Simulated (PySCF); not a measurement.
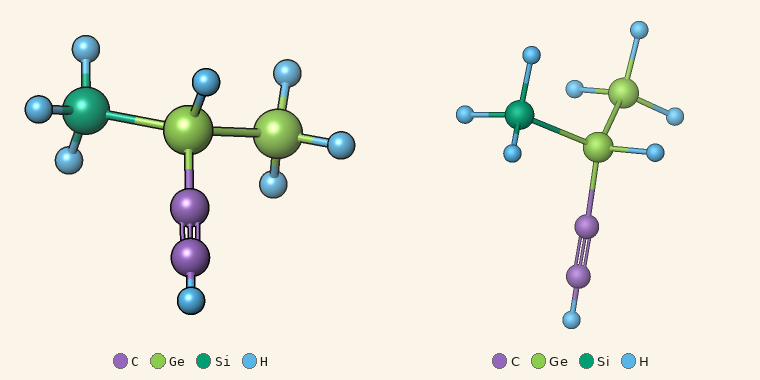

Two views of one molecule.

The computed structure is the end point of a GFN2-xTB optimisation. No frequency run is at hand to confirm it as a minimum.

Identify the structure.

It has 13 atoms: 2 carbon, 8 hydrogen, 2 germanium and 1 silicon (C2H8Ge2Si). As SMILES it reads `C#[C][Ge@H]([SiH3])[GeH3]`. Among its groups: alkyne, Si–H bond. The point group is C1. Coordination: 2 C linear; 2 Ge tetrahedral; 1 Si tetrahedral.

More results for the same structure follow; atom numbers are the same in all pictures, views and colours differ.

## Shape

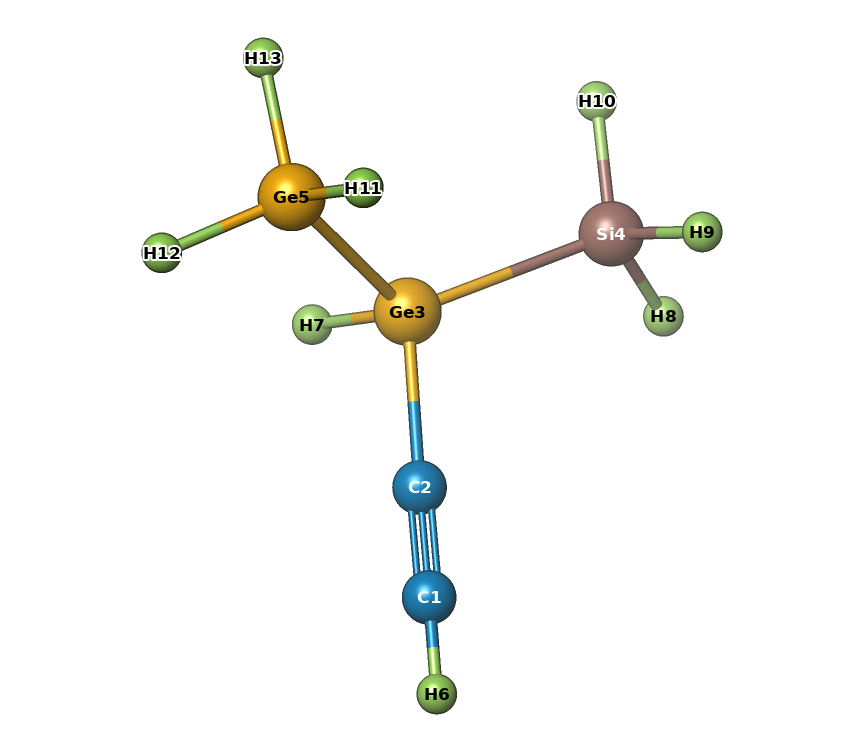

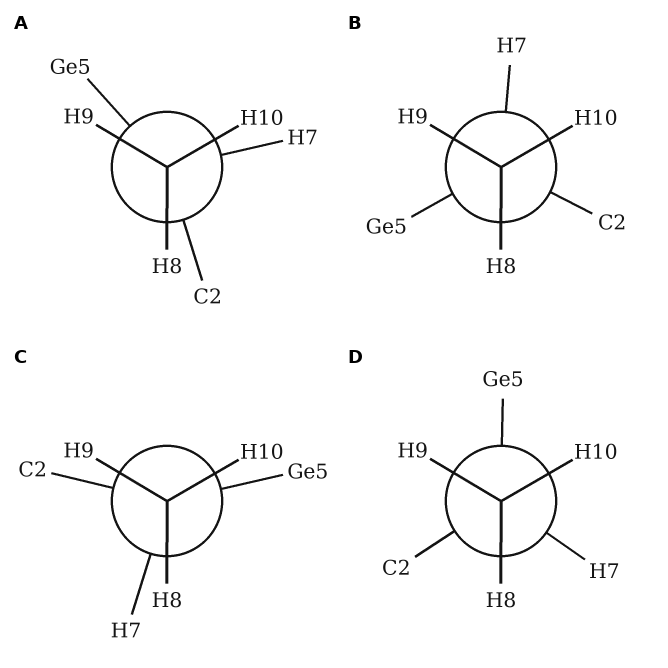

Distant atoms are faded towards the background colour. Bonds that would overlap in a projection are set slightly apart. No frequency run is at hand to confirm it as a minimum.

> Which Newman projection shows the view along Si4–Ge3, with Si4 in front?

D. The torsion angle H8–Si4–Ge3–Ge5 is −179°, antiperiplanar (anti).

## Dipole moment

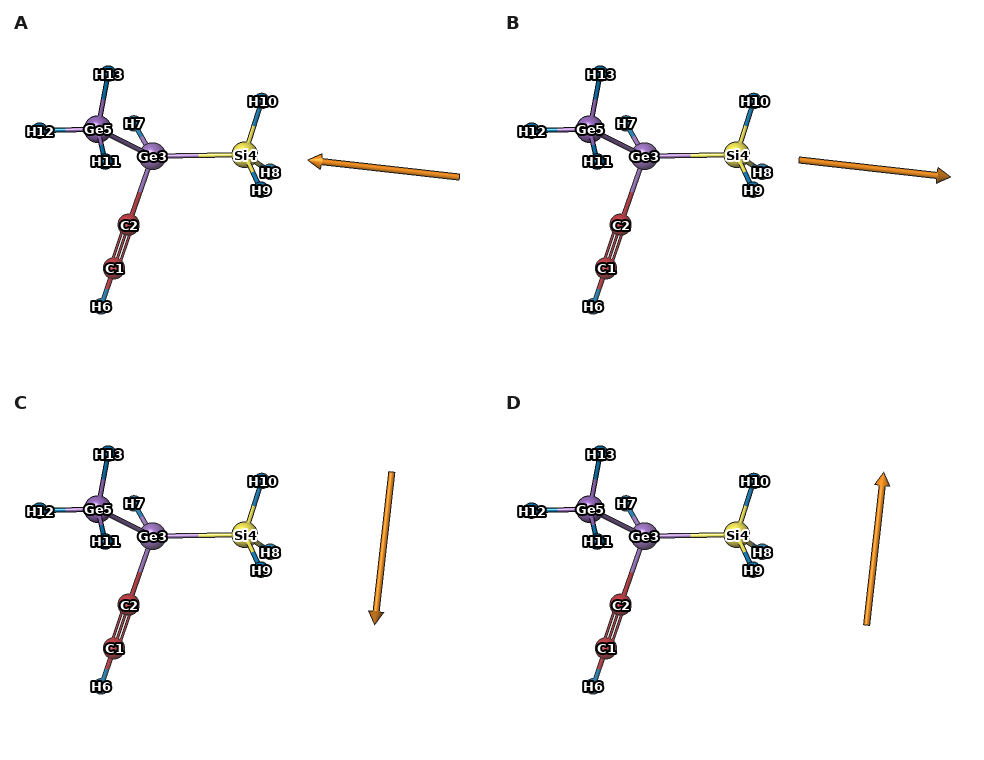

The same molecule four times, each with an arrow. No frequency run is at hand to confirm it as a minimum. Method: B3LYP/pcJ-1 (pcSseg-1 on Ge), gas phase (PySCF 2.14.0).

> Which arrow points along the dipole moment, from the negative to the positive end?

B. The dipole moment is 0.69 D; it points from the side of H12 to the side of H8 (the outermost atoms at the two ends).

## Quadrupole coupling

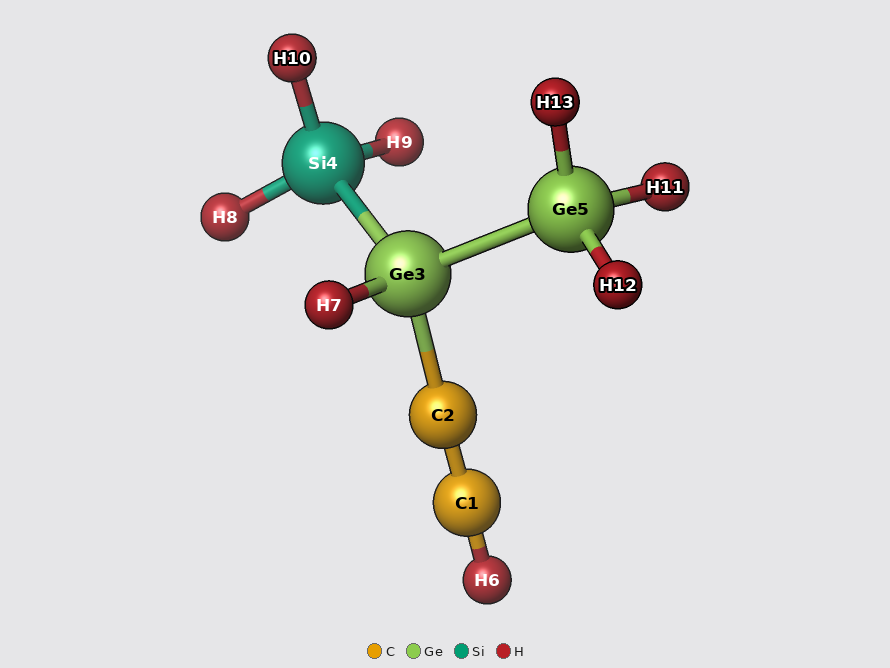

No frequency run is at hand to confirm it as a minimum. Electric field gradients from the ground-state density, B3LYP/pcJ-1 (pcSseg-1 on Ge) (PySCF 2.14.0), non-relativistic apart from any core potentials.

Give the largest field-gradient component, the quadrupole coupling constant and the asymmetry for 73Ge at Ge3 (Q = −196 mb), 73Ge at Ge5 (Q = −196 mb), 2H at H6 (Q = 2.86 mb), 2H at H7 (Q = 2.86 mb).

```tsv
atom	V_zz (a.u.)	e²qQ/h (MHz)	η
Ge3	0.731	−33.7	0.68
Ge5	0.289	−13.32	0.19
H6	0.373	0.251	0.00
H7	0.142	0.096	0.01
```

## Spin–spin coupling

No frequency run is at hand to confirm it as a minimum. Method: B3LYP/pcJ-1 (pcSseg-1 on Ge) indirect spin-spin coupling, non-relativistic, gas phase (PySCF 2.14.0). Isotopes: 13C, 1H, 29Si.

Give the spin–spin coupling constants of these pairs, with the number of bonds between them: Si4/H8, Si4/H10, Si4/H9, C2/Si4, Si4/H7, C1/Si4, Si4/H11, Si4/H12, Si4/H13.

```json
{"pair": "Si4, H8", "bonds apart": "1", "J (Hz)": "−221.9"}
{"pair": "Si4, H10", "bonds apart": "1", "J (Hz)": "−210.1"}
{"pair": "Si4, H9", "bonds apart": "1", "J (Hz)": "−217.4"}
{"pair": "C2, Si4", "bonds apart": "2", "J (Hz)": "−3.2"}
{"pair": "Si4, H7", "bonds apart": "2", "J (Hz)": "−11.0"}
{"pair": "C1, Si4", "bonds apart": "3", "J (Hz)": "−2.5"}
{"pair": "Si4, H11", "bonds apart": "3", "J (Hz)": "1.0"}
{"pair": "Si4, H12", "bonds apart": "3", "J (Hz)": "−11.9"}
{"pair": "Si4, H13", "bonds apart": "3", "J (Hz)": "0.9"}
```

The geometry is semi-empirical. Around Ge, Si such bond lengths and angles can be off by a tenth of an ångström or more and by several degrees, and values that hang on the shape move with them.

Time and hardware: the PySCF run behind this (13 atoms in its input) needed 2.3 min of wall time on one thread of Arm Neoverse N1, with a peak memory of 1.1 GiB. The host was shared, so the time is rough.
